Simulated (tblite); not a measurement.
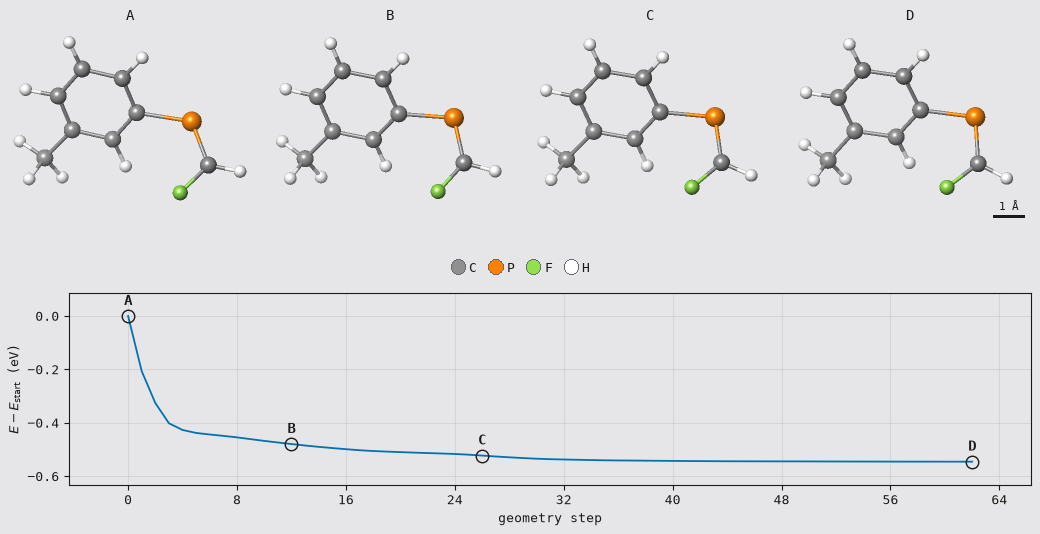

Frames of a relaxation of C₈H₈FP, marked on the history of the run. A ball-and-stick model, seen from a free direction.

These are results of GFN2-xTB geometry optimisation, gas phase in tblite 0.8.0, not measurements. 

Q: Describe the path.

A: The energy falls by 0.545 eV in 62 geometry steps. The largest moves after the best rigid fit, 0.50 Å, are those of F and H atoms. By element the largest moves are F 0.50 Å, H 0.50 Å, C 0.36 Å, P 0.21 Å. Among the contacts that change: C–H 1.128 → 1.090 Å, C–P 1.857 → 1.831 Å, C–H 1.103 → 1.081 Å, C–F 1.364 → 1.344 Å. Bond angles that change, for instance: C–P–C 119.6° → 101.1°, F–C–H 120.3° → 111.4°, P–C–F 117.8° → 126.2°. From step 0 to 12: a C atom moves most (0.17 Å), energy −0.479 eV. From step 12 to 26: the F atom moves most (0.26 Å), energy −0.043 eV. From step 26 to 62: F and H atoms move most (0.19 Å), energy −0.023 eV.

| step | E − E(0), eV |
| --- | --- |
| 0 | 0.0000 |
| 1 | -0.2066 |
| 2 | -0.3258 |
| 3 | -0.4014 |
| 4 | -0.4266 |
| 5 | -0.4377 |
| 6 | -0.4435 |
| 7 | -0.4487 |
| 8 | -0.4542 |
| 9 | -0.4609 |
| 10 | -0.4674 |
| 13 | -0.4847 |
| 15 | -0.4942 |
| 18 | -0.5054 |
| 21 | -0.5113 |
| 24 | -0.5164 |
| 26 | -0.5224 |
| 29 | -0.5317 |
| 32 | -0.5371 |
| 35 | -0.5401 |
| 37 | -0.5411 |
| 40 | -0.5424 |
| 43 | -0.5435 |
| 46 | -0.5439 |
| 48 | -0.5441 |
| 51 | -0.5444 |
| 54 | -0.5448 |
| 57 | -0.5451 |
| 59 | -0.5452 |
| 62 | -0.5453 |

Run time: the GFN2-xTB geometry optimisation behind this (18 atoms in its input) took 0.49 s on one thread of Intel Xeon Platinum 8488C, with a peak memory of 0.18 GiB. The host was shared with other jobs.
